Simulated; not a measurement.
# What other settings do to the phonons of NiO2 monolayer (1T)

Which inputs matter for the phonons of NiO2 monolayer (1T), and which break the run?

Program: an electronic-structure code. Level of theory: DFT LDA, scalar-relativistic, plane waves, PAW. Results are calculated unless marked as measured.

## 1. Starting point

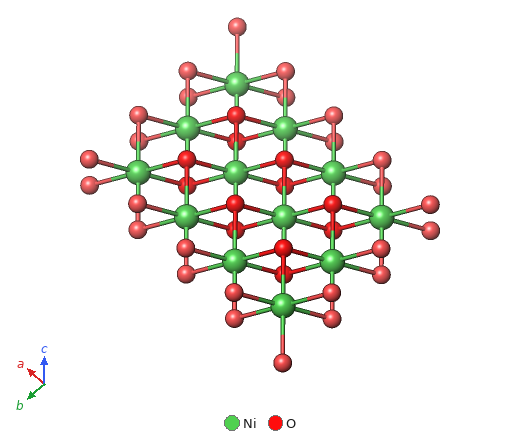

The starting structure, seen from a free direction (nickel green, oxygen red). 3×2×1 cells are drawn. Some periodic images of atoms are drawn too.

The cell holds 3 atoms: 1 Ni and 2 O. Its edges and angles: a = 2.756 Å, b = 2.756 Å, c = 28.308 Å, α = 90.0°, β = 90.0°, γ = 120.0°. Vacuum lies along c.

## 2. Modes at Γ

The cell comes from relaxations at this level that are not shown. The zone centre comes first: it holds the modes that light can see, as far as symmetry allows. The response to a homogeneous field gives the Born charges and the dielectric tensor, and its change with displacement the Raman tensors.

Input file input.yaml:

```yaml
crystal:
  lattice:
    - [2.7563220846, 0.0, 0.0]
    - [-1.3781610423, 2.3870449463, 0.0]
    - [0.0, 0.0, 28.308]
  atoms:
    - { symbol: Ni, position: [0.0, 0.0, 0.3532570298] }
    - { symbol: O, position: [0.3333333333, 0.6666666667, 0.385796748] }
    - { symbol: O, position: [0.6666666667, 0.3333333333, 0.3207173116] }
  periodic: [true, true, false]
kpoints:
  mp_grid: { grid: [12, 12, 1] }
hamiltonian:
  xc: lda
scf:
  occupations: { method: fixed }
output:
  eigenvalues: true
phonons:
  method: dfpt
  dielectric: true
  raman: true
```

The run is started by

```console
$ dft run input.yaml --threads 8 --pin off --max-ram 14336MiB --backend cpu --events-out ev --progress --plain --runs-dir out
```

Numbers of over 12 decimals in the logs are rounded to 6 here.

What it wrote:

```text
Warning: phonons.dielectric: true without phonons.rigid_motions: the static dielectric tensor ε⁰ will be withheld (ε∞, Z* and the rows of modes are given); for a crystal or a slab, whose only rigid motions are the translations, set phonons.rigid_motions: translations
Warning: crystal.symmetry: narrowed to the stabiliser of the run's FFT grids — unitary ops 12 → 6. A phonons.method: dfpt run fills in the rows of the dynamical matrix that it does not solve by its symmetry operations, which is exact only for operations that map its FFT grids onto themselves: filled in by any other, the frequencies could depend on the order in which like atoms are typed, or, by more than the grids' own error, on where the crystal sits among the grids' points. Excluded: 6 operations. The run can therefore solve more perturbations, solve them on more k-points, or both, and cost more. [rest of the remark cut]
Engine: dft, aarch64-unknown-linux-gnu
Pseudopotentials: kind: paw
Pseudopotential: Ni, paw, valence charge 18, recommended cutoff 420 eV (normal), Ni.paw
Pseudopotential: O, paw, valence charge 6, recommended cutoff 420 eV (normal), O.paw
Functional definition: SPW92
  exchange = slater_x
  correlation = pw_c
Crystal: 3 atoms, lattice volume = 186.251 Å³
Basis set: ecut = 420 eV, 3641 PW (Γ), exchange–correlation on 40×40×384 points (8 copies of the dense FFT grid, shifted against one another)
Bands: 19, of which v1, the nominal top of the filled ones, is band 15 counted from 1 (14 counted from 0)
Symmetry: 12 space group operations
k-points: 43 of 144 (irreducible under 2 space group operations, time reversal used)
Non-local potential: Ni, projectors of the file, l = 0: 3, l = 1: 2, l = 2: 3, l = 3: 1
Non-local potential: O, projectors of the file, l = 0: 2, l = 1: 2, l = 2: 1
PAW form: soft (Blöchl's): semilocal exchange-correlation on the pseudo side does not see the compensation charge
PAW frozen core: Ni, regenerated for the run's functional, and the local potential with it (the file was generated under x = pbe(κ = 0.804, μ = 0.219515), c = pbe(β = 0.066725))
PAW frozen core: O, regenerated for the run's functional, and the local potential with it (the file was generated under x = pbe(κ = 0.804, μ = 0.219515), c = pbe(β = 0.066725))
PAW one-centre angular grid: Ni, 590 points (default); XC on 64 Gauss nodes
PAW one-centre angular grid: O, 110 points (default); XC on 64 Gauss nodes
Initial density: superposition of atomic densities (neutral atoms: chi_scale 0, normalization atom), corrected by the library's trained network
Initial wavefunctions: pseudopotential atomic-orbital guess
Functional: x = slater, c = lda
SCF iter   1: F=—  HF=-6880.989118 eV  |F-HF|=—  |Δ(HF+E_count)|=         —  Δρ=7.03e-3  dr2=5.89e-2  ethr=1.77e-3  ⟨swp⟩=6.4  Hψ=4448  notcnv=0  defer=86
preconditioner: auto → Resta (q_TF=auto, 2.012 Å⁻¹)  ε∞=2.1  [insulator: Δε(μ)=1.339 eV  Ē_g=12.181 eV  n_scr=18 (ndim 8)  ℏωp=12.8 eV  f_vac=0.833  ε∞_Penn≈2.1  vacuum switching on, ρ_ref=1.1e-2 e/Å³]
SCF iter   2: F=—  HF=-6880.970206 eV  |F-HF|=—  |Δ(HF+E_count)|=   1.89e-2  Δρ=4.23e-3  dr2=1.86e-2  ethr=1.96e-4  ⟨swp⟩=3.2  Hψ=2189  notcnv=0  defer=86
SCF iter   3: F=—  HF=-6880.976156 eV  |F-HF|=—  |Δ(HF+E_count)|=   5.95e-3  Δρ=6.84e-3  dr2=6.62e-2  ethr=6.19e-5  ⟨swp⟩=3.2  Hψ=1764  notcnv=0  defer=86  recentre
SCF iter   4: F=—  HF=-6880.968405 eV  |F-HF|=—  |Δ(HF+E_count)|=   7.75e-3  Δρ=9.72e-4  dr2=6.71e-4  ethr=6.19e-5  ⟨swp⟩=3.3  Hψ=1922  notcnv=0  defer=86
SCF iter   5: F=—  HF=-6880.968401 eV  |F-HF|=—  |Δ(HF+E_count)|=   4.21e-6  Δρ=9.78e-5  dr2=1.76e-5  ethr=2.24e-6  ⟨swp⟩=3.4  Hψ=2005  notcnv=0  defer=86
SCF iter   6: F=—  HF=-6880.968400 eV  |F-HF|=—  |Δ(HF+E_count)|=   9.21e-7  Δρ=2.75e-5  dr2=1.03e-6  ethr=5.87e-8  ⟨swp⟩=3.8  Hψ=1925  notcnv=0  defer=86
SCF iter   7: F=—  HF=-6880.968467 eV  |F-HF|=—  |Δ(HF+E_count)|=   6.76e-5  Δρ=9.29e-6  dr2=1.34e-7  ethr=3.45e-9  ⟨swp⟩=2.4  Hψ=1501  notcnv=0  defer=86
SCF iter   8: F=—  HF=-6880.968467 eV  |F-HF|=—  |Δ(HF+E_count)|=   1.48e-7  Δρ=2.49e-6  dr2=7.48e-9  ethr=4.46e-10  ⟨swp⟩=3.2  Hψ=1464  notcnv=0  defer=86
SCF iter   9: F=—  HF=-6880.968467 eV  |F-HF|=—  |Δ(HF+E_count)|=   7.36e-9  Δρ=7.50e-7  dr2=7.78e-10  ethr=2.49e-11  ⟨swp⟩=2.7  Hψ=1484  notcnv=0  defer=86
SCF iter  10: F=-6880.968467 eV  HF=-6880.968467 eV  |F-HF|=1.46e-11  |Δ(HF+E_count)|=  3.75e-10  Δρ=1.61e-7  dr2=4.02e-11  ethr=1.00e-12  ⟨swp⟩=24.0  Hψ=8969  notcnv=0
SCF 1 converged in 10 iterations: F = -6880.968467 eV  dr2 = 4.02e-11
  greatest PAW one-centre occupation: 1.001 electrons in one spin orbital (limit 2), on the Ni atom at site 0 (counted from 0), in its partial waves of l = 1
DFPT response loops at Γ: preconditioner auto → none (the input reference at scf.mixing.eps_inf says where Resta's filter doesn't serve); β = 0.50; Broyden in place of MSR1
── the response to a field inside a basis, on 18×18×2 k-points: an SCF that follows is theirs, and a resumed run solves both again ──
Bands: 16, of which v1, the nominal top of the filled ones, is band 15 counted from 1 (14 counted from 0)
k-points: 171 of 648 (irreducible under 2 space group operations, time reversal used)
Initial density: handed on by an earlier stage of this run
Initial wavefunctions: pseudopotential atomic-orbital guess (no wavefunctions were taken with the density)
Eigensolver: Dense (171 Hₖ)
SCF iter   1: F=—  HF=-6880.968045 eV  |F-HF|=—  |Δ(HF+E_count)|=         —  Δρ=3.43e-4  dr2=4.08e-5  ethr=1.00e-1
preconditioner: auto → Resta (q_TF=auto, 2.012 Å⁻¹)  ε∞=3.9  [insulator: Δε(μ)=1.286 eV  Ē_g=7.440 eV  n_scr=18 (ndim 8)  ℏωp=12.8 eV  f_vac=0.832  ε∞_Penn≈3.9  vacuum switching on, ρ_ref=4.0e-3 e/Å³]
SCF iter   2: F=—  HF=-6880.968037 eV  |F-HF|=—  |Δ(HF+E_count)|=   8.00e-6  Δρ=1.50e-4  dr2=1.52e-5  ethr=1.36e-7
SCF iter   3: F=—  HF=-6880.968044 eV  |F-HF|=—  |Δ(HF+E_count)|=   7.65e-6  Δρ=2.71e-4  dr2=8.50e-5  ethr=5.06e-8  recentre
SCF iter   4: F=—  HF=-6880.968036 eV  |F-HF|=—  |Δ(HF+E_count)|=   8.87e-6  Δρ=3.62e-5  dr2=1.59e-6  ethr=5.06e-8
SCF iter   5: F=—  HF=-6880.968035 eV  |F-HF|=—  |Δ(HF+E_count)|=   2.80e-7  Δρ=5.34e-6  dr2=7.99e-8  ethr=5.31e-9
SCF iter   6: F=—  HF=-6880.968035 eV  |F-HF|=—  |Δ(HF+E_count)|=   3.67e-8  Δρ=2.15e-6  dr2=8.86e-9  ethr=2.66e-10
SCF iter   7: F=—  HF=-6880.968035 eV  |F-HF|=—  |Δ(HF+E_count)|=   3.63e-8  Δρ=2.71e-7  dr2=4.71e-10  ethr=2.95e-11
SCF iter   8: F=—  HF=-6880.968035 eV  |F-HF|=—  |Δ(HF+E_count)|=   5.79e-9  Δρ=4.12e-7  dr2=2.49e-10  ethr=1.57e-12
SCF iter   9: F=-6880.968035 eV  HF=-6880.968035 eV  |F-HF|=1.82e-12  |Δ(HF+E_count)|=  4.72e-10  Δρ=1.10e-7  dr2=1.41e-11  ethr=1.00e-12
SCF 1 converged in 9 iterations: F = -6880.968035 eV  dr2 = 1.41e-11
DFPT response loops at Γ: mixed as the last ones told, above
DFPT response loops at Γ: mixed as the last ones told, above
SCF converged after 10 iterations
Free energy (F): -6880.968467 eV
Harris-Foulkes:  -6880.968467 eV  (|F-HF|=1.46e-11)
Internal energy: -6880.968467 eV  (E = F + TS)
E sigma→0 (E₀):  -6880.968467 eV
Fermi energy:    -8.294720 eV
--- Per-component energies (eV) ---
  E_band       = -968.422657
  E_kinetic    = 624.727191
  E_local      = -81922.906608  (includes V_loc(G=0)·N_el)
  E_nonlocal   = 728.570835
  E_hartree    = 40236.512607
  E_xc         = -228.794862
  E_vxc        = -294.918720  (∫ρ·V_xc dr)
  E_paw        = -1845.071515  (= ΣΔE_a)
  E_vpaw       = -576.924963  (= ΣTr[D̂ρ^β])
  E_aug_tail   = 0.005103  (compensation charges beyond the density's cutoff)
  E_ewald      = 35525.360818
  E_core_change = 0.627963  (= ΣΔE_core)
  E_smearing   = -0.000000  (= −TS)
  E_closure    = -0.000000  (closes the sum)
  Σ components = -6880.968467   (vs F -6880.968467, Δ=0.00e0)
--- Band table (eV; the first three rows and the last of 43) ---
  k-point 0: bands = [... 11 lower, -9.7573, -9.3648, -9.3648, -8.3490, -5.7925, -5.7925, -0.8039, -0.3347]
  k-point 1: bands = [... 11 lower, -9.5931, -9.4542, -9.2007, -8.2988, -6.0436, -5.8542, -0.5747, -0.1624]
  k-point 2: bands = [... 11 lower, -9.6395, -9.1614, -9.0011, -8.3174, -6.6160, -5.9806, 0.0494, 0.3435]
  k-point 42: bands = [... 11 lower, -10.4846, -9.8048, -9.3306, -8.6138, -6.6448, -6.5524, 3.9339, 4.0343]
--- Phonons (Γ-DFPT): 6 representative perturbations + reference, on 43 of 144 k-points (Σ response iterations 30) ---
  ASR residual: 3.239e-4 → 0.000e0 eV/Å²; symmetrization residual: 3.230e-6 eV/Å²
  The last average, over the group as it would stand without the narrowing to the FFT grids, took up to 1.399e-6 eV/Å² of the zone centre's force constants
  ASR residual per site (eV/Å²): 3.24e-4 1.99e-4 1.98e-4
  Γ frequencies (cm⁻¹): 0.00 0.00 0.00 513.81 513.81 588.64 601.01 601.01 674.62
  ε∞ (high-frequency dielectric tensor):
        3.161082    -0.000000     0.000000
        0.000000     3.161082     0.000000
        0.000000     0.000000     1.106858
  α∞ (the layer's polarisability for a field applied outside it; Å, Gaussian; ε∞ is over the cell's 28.308 Å):
        4.868224    -0.000000     0.000000
        0.000000     4.868224     0.000000
        0.000000     0.000000     0.240718
  ε⁰ (static dielectric tensor): not given — the deck does not say what the cell's rigid motions are, and on a molecule in a box or a wire the rigid rotations would enter the sum over the modes at Γ. For a crystal or a slab, whose only rigid motions are the translations, set phonons.rigid_motions: translations.
  Born effective charges Z* (e; rows j = field, columns β = displacement):
    site 0:
         3.62942   -0.00000    0.00000
         0.00000    3.62942    0.00000
         0.00000    0.00000    0.19100
    site 1:
        -1.81471    0.00000   -0.00000
        -0.00000   -1.81471   -0.00000
        -0.00000   -0.00000   -0.09550
    site 2:
        -1.81471    0.00000   -0.00000
        -0.00000   -1.81471   -0.00000
        -0.00000   -0.00000   -0.09550
  Z* charge neutrality: 9.263e-4 e pre-enforcement
  solved inside a basis spanned on kpoints, on 18×18×2 k-points: ε∞ is read to err by 9.3e-3, Z* by 2.1e-2 e (field_mesh: kpoints solves on kpoints); Z* is corrected for what the basis lacks
  Raman tensors (in the event stream and the table raman_tensors.tsv): an entry may err by 1.1e-1 Å², one of the second-order susceptibility by 6.1e-20 pm/V (basis, points and sum rule); their sum over the sites missed zero by 2.961e-16 Å² ahead of its enforcement
  optical modes at Γ without the LO–TO term, one row a degenerate level:
      ω (cm⁻¹)  modes    IR ((D/Å)²/amu)  static Raman (Å⁴/amu)  depolarisation
        513.81      2             0.0000               300.5419           0.750
        588.64      1             0.0000               109.4630           0.100
        601.01      2            29.3509                 0.0000               —
        674.62      1             0.0406                 0.0000               —
```

It took 3 min on 8 threads of Arm Neoverse V2, shared host; peak memory 2.8 GiB; 23 min of CPU time.

This run has no spin polarisation, although Ni can carry a moment.

Numbers from this step:

```
gap on the k-mesh                                       : 1.295 eV
sum-rule residual before enforcement                    : 3.24e-4 eV/Å²
miss of the charge sum rule                             : 9.26e-4 e
estimated error of the dielectric tensor                : 0.009268
estimated error of the Born charges                     : 0.02076 e
point group                                             : -3m
area per atom                                           : 2.193 Å²
highest optical mode at the zone centre (no LO-TO term) : 674.6 cm⁻¹
lowest optical zone-centre mode                         : 513.8 cm⁻¹
largest Born charge (third of the trace)                : 2.483 e
```

Without the LO-TO term. Patterns of degenerate modes are one choice out of their space. Modes at Γ, with each element's share of the kinetic energy:

```csv
mode,frequency (cm⁻¹),symmetry,Ni %,O %
1,0.0,acoustic,65,35
2,0.0,acoustic,65,35
3,0.0,acoustic,65,35
4,513.8,Eg,0,100
5,513.8,Eg,0,100
6,588.6,A1g,0,100
7,601.0,Eu,35,65
8,601.0,Eu,35,65
9,674.6,A2u,35,65
```

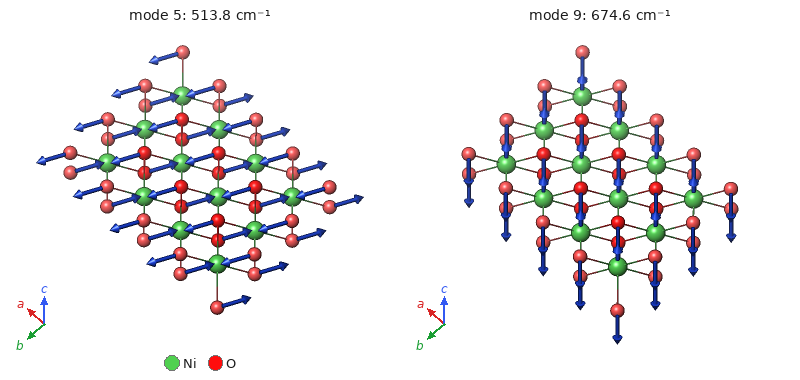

Displacement patterns of modes 5 and 9 at Γ; arrows are exaggerated. 3×2×1 cells are drawn. Some periodic images of atoms are drawn too.

Before it was imposed, the acoustic sum rule was missed by 3.2e-4 eV/Å² and the charge sum rule by 9.3e-4 e. Small misses are needed for a sound result but don't prove that mesh and cutoff are converged. The lowest optical mode is real, 514 cm⁻¹.

## 3. Response at finite wavevector

Stability and thermal properties need the whole zone. Linear response on a 6×6×1 q mesh gives force constants as far as a supercell of that size would, and the tensors from the zone-centre run are typed in so that the long-range dipole term is interpolated apart.

input.yaml, the sections that differ from step 2:

```yaml
phonons:
  method: dfpt
  qmesh: [6, 6, 1]
  temperatures: { t_max: 1000, t_step: 50 }
  qpath:
    path:
      - [0.0, 0.0, 0.0]
      - [0.5, 0.0, 0.0]
      - [0.33333333, 0.33333333, 0.0]
      - [0.0, 0.0, 0.0]
    npoints: 10
  isolated: true
  non_analytic_term:
    high_frequency_dielectric_tensor: [[3.1611, 0.0, 0.0], [0.0, 3.1611, 0.0], [0.0, 0.0, 1.1069]]
    born_effective_charges:
      - { species: Ni, tensor: [[3.6294, 0.0, 0.0], [0.0, 3.6294, 0.0], [0.0, 0.0, 0.191]] }
      - { species: O, tensor: [[-1.8147, 0.0, 0.0], [0.0, -1.8147, 0.0], [0.0, 0.0, -0.0955]] }
      - { species: O, tensor: [[-1.8147, 0.0, 0.0], [0.0, -1.8147, 0.0], [0.0, 0.0, -0.0955]] }
    source: "zone-centre run at this cell"
# crystal, kpoints, hamiltonian, scf, output: as in step 2
```

What it wrote:

```text
Warning: phonons: the dynamical matrix that this run interpolates holds no multipole term above the dipole-dipole one, and a site of this crystal is no centre of inversion, so its interpolated transverse optical and acoustic branches and sound speeds can stay off near Gamma, and the density of states and the thermodynamics with them. What a run solves at a wave vector of phonons.qpoints, Gamma apart, where the deck admits one, is free of this, and under fd what a larger phonons.supercell samples
[...]
Crystal: 3 atoms, lattice volume = 186.251 Å³
Basis set: ecut = 420 eV, 3641 PW (Γ), exchange–correlation on 40×40×384 points (8 copies of the dense FFT grid, shifted against one another)
Bands: 19, of which v1, the nominal top of the filled ones, is band 15 counted from 1 (14 counted from 0)
Symmetry: 12 space group operations
k-points: 19 of 144 (irreducible under 6 space group operations, time reversal used)
[...]
SCF iter   1: F=—  HF=-6880.989419 eV  |F-HF|=—  |Δ(HF+E_count)|=         —  Δρ=7.05e-3  dr2=5.92e-2  ethr=1.77e-3  ⟨swp⟩=6.4  Hψ=1953  notcnv=0  defer=38
[...]
SCF iter  11: F=-6880.968467 eV  HF=-6880.968467 eV  |F-HF|=3.55e-11  |Δ(HF+E_count)|=  4.82e-11  Δρ=7.96e-8  dr2=4.66e-12  ethr=1.00e-12  ⟨swp⟩=22.6  Hψ=3623  notcnv=0
SCF 1 converged in 11 iterations: F = -6880.968467 eV  dr2 = 4.66e-12
[...]
NSCF: frozen V_eff on 19 k-points
[...]
DFPT response loops at q = (0, 0, 0) (fractional): preconditioner auto → none (the input reference at scf.mixing.eps_inf says where Resta's filter doesn't serve); β = 0.50; Broyden in place of MSR1
[...]
SCF converged after 11 iterations
Free energy (F): -6880.968467 eV
[...]
Internal energy: -6880.968467 eV  (E = F + TS)
E sigma→0 (E₀):  -6880.968467 eV
Fermi energy:    -8.294716 eV
[...]
--- Band table (eV; the first three rows and the last of 19) ---
  k-point 0: bands = [... 11 lower, -9.7573, -9.3648, -9.3648, -8.3490, -5.7925, -5.7925, -0.8039, -0.3347]
  k-point 1: bands = [... 11 lower, -9.5931, -9.4542, -9.2007, -8.2988, -6.0436, -5.8542, -0.5747, -0.1624]
  k-point 2: bands = [... 11 lower, -9.6395, -9.1614, -9.0011, -8.3174, -6.6160, -5.9806, 0.0494, 0.3435]
  k-point 18: bands = [... 11 lower, -11.2245, -10.0760, -8.9435, -8.9435, -6.6271, -6.6271, 6.2412, 6.4797]
--- Phonons (Γ-DFPT): 6 representative perturbations + reference (Σ response iterations 30) ---
  ASR residual: 1.075e-4 → 0.000e0 eV/Å²; symmetrization residual: 3.093e-6 eV/Å²
[...]
ASR residual per site (eV/Å²): 1.08e-4 3.16e-5 3.03e-5
  Γ frequencies (cm⁻¹): 0.00 0.00 0.00 513.81 513.81 588.64 601.01 601.01 674.62
--- Phonons (arbitrary-q DFPT): 7 irreducible q on the 6×6×1 mesh ---
  q = [0.0000, 0.0000, 0.0000] (star 1, of the zone-centre solve; hermiticity 1.78e-7, symmetrization 6.45e-13, taken by the last average 4.55e-8): -0.00 0.00 0.00 513.81 513.81 588.64 601.01 601.01 674.62
  q = [0.0000, 0.1667, 0.0000] (star 6, 9 solved perturbations on 78 of 144 k-point pairs; hermiticity 1.35e-7, symmetrization 6.99e-12, taken by the last average 4.63e-8): 52.56 120.90 191.25 526.50 539.90 591.87 595.89 632.42 661.38
[...]
q = [0.1667, 0.1667, 0.0000] (star 6, 6 solved perturbations in 666 linear systems a pass and spin channel, the states on 144 of 144 k-point pairs; hermiticity 2.29e-7, symmetrization 7.07e-11, taken by the last average 1.34e-8): 127.05 221.94 311.75 547.54 548.76 574.05 605.99 612.90 642.88
[...]
sum rule: each row above includes the acoustic sum rule's correction from the zone centre's row sums; it moved no ω² by more than (0.73 cm⁻¹)²
  mesh force constants: q→R imaginary residual 1.31e-18; ASR residual 1.075e-4 → 0.000e0 eV/Å²; symmetrization residual 2.132e-14 eV/Å²
  interpolated dispersion: 31 rows × 9 modes
  density of states and harmonic sums: on the 30×30×1 q-mesh, interpolated from the force constants of a 6×6×1 supercell (with the dipole–dipole term of supplied tensors)
  largest difference from the sums on the solved wave vectors: F 2.52e-2 eV, S 3.21e-5 and C_V 6.87e-6 eV/K
  zero-point energy: 0.263713 eV/cell   skipped modes (ω ≤ 0): 3   left out of the sums: 3.70e-4 of the cell's modes: C_V's classical limit lies that fraction below 3 k_B per atom; for a crystal, a wire or a layer, F and S can be off by more, and a phonons.interpolated_qmesh denser along its periods is the remedy for the sampling
```

Wall time 3 min (8 threads); peak memory 1.4 GiB; 23 min of CPU time.

This step gave:

| Quantity | Value |
| --- | --- |
| sum-rule residual before enforcement | 1.08e-4 eV/Å² |
| lowest frequency on the path | 0 cm⁻¹ |
| highest frequency on the path or at a solved wavevector | 674.6 cm⁻¹ |
| mean frequency | 472.8 cm⁻¹ |
| lowest mode on the q mesh (acoustic modes at Γ apart) | 52.56 cm⁻¹ |
| zero-point energy per atom | 87.9 meV |
| heat capacity at 300 K | 16.26 J/(mol atoms K) |
| vibrational entropy at 300 K | 12.68 J/(mol atoms K) |

Frequencies (cm⁻¹) solved at each irreducible wavevector; negative means imaginary. Frequencies by wavevector, by row:

```csv
q in reciprocal lattice units,star,mode 1,mode 2,mode 3,mode 4,mode 5,mode 6,mode 7,mode 8,mode 9
0 0 0,1,0,0,0,513.8,513.8,588.6,601,601,674.6
0 0.1667 0,6,52.6,120.9,191.2,526.5,539.9,591.9,595.9,632.4,661.4
0 0.3333 0,6,166.6,239.6,358.5,521.4,537.4,585.3,585.5,615,654.3
0 -0.5 0,3,242.5,308.9,457.2,469.4,484.3,594.4,599.7,604.8,648.9
0.1667 0.1667 0,6,127,221.9,311.8,547.5,548.8,574,606,612.9,642.9
0.1667 0.3333 0,12,218.9,328.1,423.9,498.5,520.8,584.2,605.6,616.1,627.9
0.3333 0.3333 0,2,241.9,413.6,413.6,513.5,513.5,557.4,616,616,617.7
```

Symmetry leaves 7 wavevectors to solve. The lowest mode among them, the acoustic zeros apart, lies at q = (0, 0.167, 0) and is real, 52.6 cm⁻¹.

(Continued in part 2 of 2.)

[Logs are printed without paths, hosts, clocks, repeated set-up lines and the standing remarks that a program may print on its own settings, such as how far it seeks lower states.]

[Hosts, paths, dates, database ids (printed as entryN), source tags and the programs' standing remarks are cut or masked in the printed files.]
